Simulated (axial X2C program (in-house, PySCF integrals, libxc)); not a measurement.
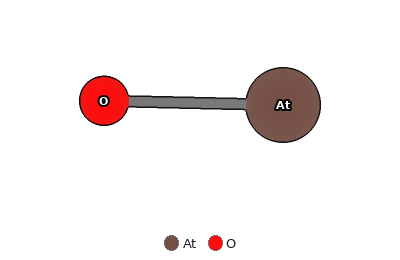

Fig. 1: The molecule at the reference distance of 1.891 Å.

AtO⁺: relativistic diatomic calculation

System: AtO⁺, single determinant with Ω = 0.
Method: PBEsol, two-component X2C with atomic mean-field Coulomb and Gaunt terms, At dyall-cv3z, O dyall-av3z (cores contracted) (axial X2C program (in-house, PySCF integrals, libxc)).

### The input
```
{"zs": [85, 8], "q": 1, "bas": ["dyall-cv3z", "dyall-av3z"], "levels": ["PBE0", "HF", "PBEsol"], "cc": true, "r0": 2.1, "thr": -1.0, "nmax": 90, "npts": 10, "nst": 2, "ntry": 6}
```

The line is the task of a batch: nuclear charges, charge, bases, the levels to run, a first guess of the distance and further settings. This report covers PBEsol with spin-orbit coupling. The log is that of the reference distance 1.891 Å.

Hardware: 1 thread of AMD EPYC (Zen 5), 64 GiB of memory available, shared host.

The run was one of a batch that the task file lists, launched with:
```bash
python <driver script> task.json out
```

### Output
```
two-component X2C + atomic mean field  PBEsol
basis functions 202  fitting functions 1102  grid points 5076
iter        total energy     max residual
   1     -22953.161582554     1.18e+00
   2     -22953.162959886     4.38e-02
   3     -22953.167231184     5.67e-01
   4     -22953.169305704     7.29e-02
   5     -22953.169569649     5.56e-02
   6     -22953.169618240     2.34e-02
   7     -22953.169624225     1.06e-03
   8     -22953.169624472     2.19e-03
   9     -22953.169624559     4.79e-05
  10     -22953.169624567     3.85e-04
  11     -22953.169624570     4.11e-05
  12     -22953.169624570     6.16e-07
converged
one-electron -31657.88321505  Coulomb 8960.24204997  exact exchange 0.00000000  xc functional -422.84457616  nuclear repulsion 190.29111762  atomic mean-field constant -22.97500095
```

### The points of the curve

| R (Å) | E (hartree) | dipole (D; origin at the first atom, positive when the second is positive) | highest filled (eV) | lowest empty (eV) |
| --- | --- | --- | --- | --- |
| 1.645 | −22953.104847 | −1.82 | −13.18 | −12.04 |
| 1.721 | −22953.140838 | −1.92 | −13.28 | −12.18 |
| 1.778 | −22953.156839 | −1.96 | −13.35 | −12.27 |
| 1.834 | −22953.165885 | −1.98 | −13.41 | −12.37 |
| 1.891 | −22953.169625 | −1.99 | −13.46 | −12.46 |
| 1.957 | −22953.169032 | −1.97 | −13.50 | −12.56 |
| 2.023 | −22953.164597 | −1.94 | −13.53 | −12.65 |
| 2.108 | −22953.155134 | −1.88 | −13.56 | −12.75 |
| 2.212 | −22953.140206 | −1.78 | −13.57 | −12.86 |
| 2.364 | −22953.115906 | −1.59 | −13.55 | −12.99 |

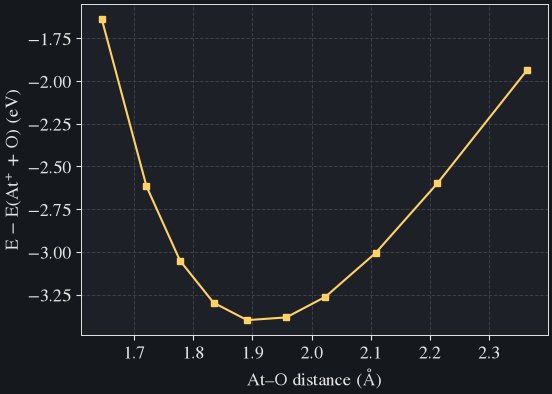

Fig. 2: Energy at 10 bond lengths, for one set of occupations held fixed; the line joins the points. A polynomial of degree 6 through 9 points gives rₑ = 1.915 Å, ωₑ = 736.2 cm⁻¹, ωₑxₑ = 3.2 cm⁻¹ and Bₑ = 0.3094 cm⁻¹. The minimum lies 3.41 eV below At⁺ + O, each computed as one determinant at the same level.

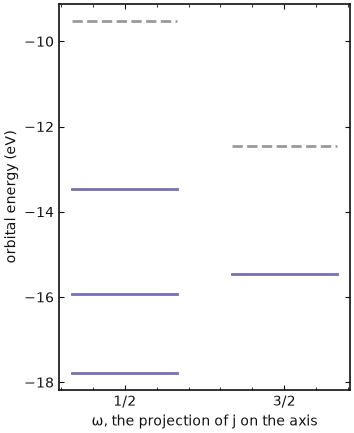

Fig. 3: Orbital energies near the frontier at 1.89 Å, filled (solid) and empty (dashed); the Kramers partners at −ω are degenerate and not drawn. The highest filled spinor (1/2; 68 % O p, 24 % At p) lies at −13.46 eV, the lowest empty one (3/2; 56 % At p, 35 % O p) at −12.46 eV.

### Key numbers

- outcome: converged
- bond length rₑ: 1.915 Å
- ωₑ: 736.2 cm⁻¹
- energy at the minimum: −22953.16994 hartree
- depth below the fragments: 3.41 eV
- wall time: 4 s
- peak memory: 0.8 GiB
